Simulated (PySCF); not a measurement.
C3H3N, SMILES `[C-]#[N+]C=C`.

Method: PBE0/def2-SVP; geometry: GFN2-xTB; program: PySCF. No frequency check shows the geometry to be a minimum.

The calculation's input:

```python
import numpy as np
from pyscf import gto, scf, dft
from pyscf.scf import atom_ks, atom_hf
from scipy.linalg import block_diag

def solve(mol, dm0=None, hcore=None):
    mf = (dft.UKS if mol.spin else dft.RKS)(mol, xc='pbe0')
    mf.grids.level = 3
    mf = mf.density_fit(auxbasis='def2-universal-jkfit')
    mf.conv_tol, mf.max_cycle = 1e-8, 80
    if hcore is not None:
        mf.get_hcore = lambda *args: hcore
    mf.kernel(dm0)
    if not mf.converged:
        mf = mf.newton().run(mf.mo_coeff, mf.mo_occ, max_cycle=30)
    assert mf.converged, 'SCF not converged'
    return mf

mol = gto.M(atom='''
C     -1.89424    -0.26831     0.00000
N     -0.77960     0.07895     0.00000
C      0.51026     0.49519     0.00000
C      1.53353    -0.34718     0.00000
H      0.62871     1.57178     0.00000
H      2.54700     0.01119     0.00000
H      1.38413    -1.41381     0.00000
''', basis='def2-svp', charge=0, spin=0, verbose=4)
mf = solve(mol)
mf.analyze()
# spherically averaged free atoms, for the promolecule
atm = atom_ks.get_atm_nrks(mol, xc='pbe0')
pro = block_diag(*[(atm[a[0]][2] * atm[a[0]][3]) @ atm[a[0]][2].T for a in mol._atom])
np.savez('result.npz', e=mf.e_tot, c=mf.mo_coeff, occ=mf.mo_occ, eps=mf.mo_energy, pro=pro, dip=mf.dip_moment(verbose=0), s2=mf.spin_square()[0])
```

Run with:

```sh
OMP_NUM_THREADS=1 python input.py
```

The run took 3 s on 1 thread of AMD EPYC 9R45 96-Core Processor (Zen 5) (shared host), peak memory 0.32 GiB.

Partitions, critical points and surface values were worked out afterwards from this run's density.

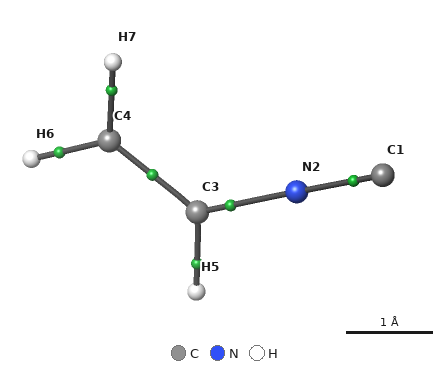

Molecular graph of the electron density (QTAIM): bond paths, bond critical points (green), ring points (magenta, if any); weak paths are dashed.

> How many critical points of each kind are there, and does the count close?

7 nuclei, 6 bond, 0 ring and 0 cage critical points: 7 − 6 + 0 − 0 = 1, as the Poincaré–Hopf relation requires.

> Give the properties at the bond critical points.

```
 bond  length (Å)  ρ (a.u.)  ∇²ρ (a.u.)     ε  H (a.u.)
C1–N2       1.167     0.433       +0.24  0.01    −0.792
C3–C4       1.325     0.344       −0.93  0.42    −0.373
N2–C3       1.355     0.299       −0.46  0.01    −0.486
C3–H5       1.083     0.285       −1.13  0.04    −0.316
C4–H6       1.075     0.285       −1.12  0.01    −0.317
C4–H7       1.077     0.284       −1.11  0.01    −0.316
```

> What kind of interaction is C4–H7?

Shared-shell (covalent): ρ = 0.284, ∇²ρ = −1.11, H = −0.316 a.u.
